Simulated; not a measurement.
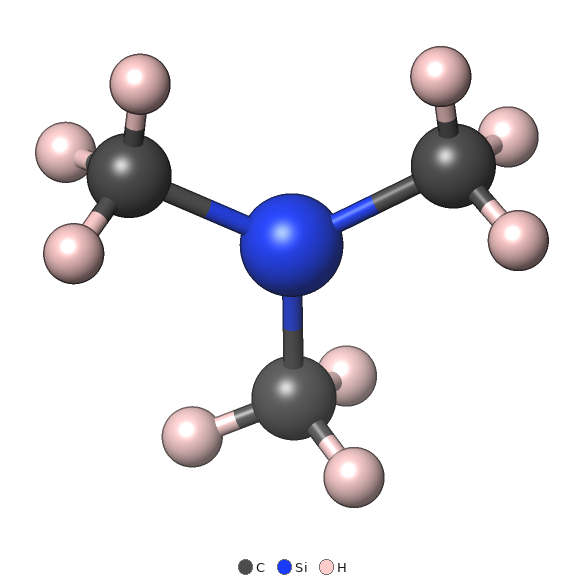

The picture shows the input geometry.

Input:

```yaml
crystal:
  periodic: [false, false, false]
  atoms:
    - {symbol: C, position_ang: [-0.678466, 1.518102, -0.666999]}
    - {symbol: Si, position_ang: [0.006236, -0.033012, 0.002241]}
    - {symbol: C, position_ang: [1.179283, 0.059733, 1.394166]}
    - {symbol: C, position_ang: [-0.494122, -1.626075, -0.725687]}
    - {symbol: H, position_ang: [0.139735, 2.165730, -1.004686]}
    - {symbol: H, position_ang: [-1.191675, 2.068562, 0.130770]}
    - {symbol: H, position_ang: [-1.370606, 1.352645, -1.493015]}
    - {symbol: H, position_ang: [2.031383, 0.692027, 1.116800]}
    - {symbol: H, position_ang: [1.541652, -0.919119, 1.708322]}
    - {symbol: H, position_ang: [0.697464, 0.557441, 2.244930]}
    - {symbol: H, position_ang: [-0.252028, -1.626541, -1.796004]}
    - {symbol: H, position_ang: [-1.585239, -1.725219, -0.664496]}
    - {symbol: H, position_ang: [-0.023618, -2.484284, -0.246333]}
basis:
  gaussian: {orbitals: "6-31G*"}
total_charge: 1
hamiltonian: {xc: {name: r2SCAN}}
correlation: {method: rpa}
md: {timestep: 1 fs, n_steps: 30, ensemble: nvt_nose_hoover, temperature: 1000, initial_velocities: maxwell_boltzmann, seed: 56}
```

It was started with:

```sh
dft run in.yaml --threads 2 --pin off --events-out ev --progress --plain --max-ram 32768MiB --backend cpu
```

What the program printed:

```
Error: forces are implemented only for Hartree–Fock and Kohn–Sham states of molecules, for MP2, coupled cluster and FCI on these and for active spaces without a correction or with SC-NEVPT2: ask for no forces
```

The input was rejected before any iteration.

The run behind this (13 atoms in its input) lasted 0.07 s of wall time on 2 threads (processor not recorded). The program was a development build.
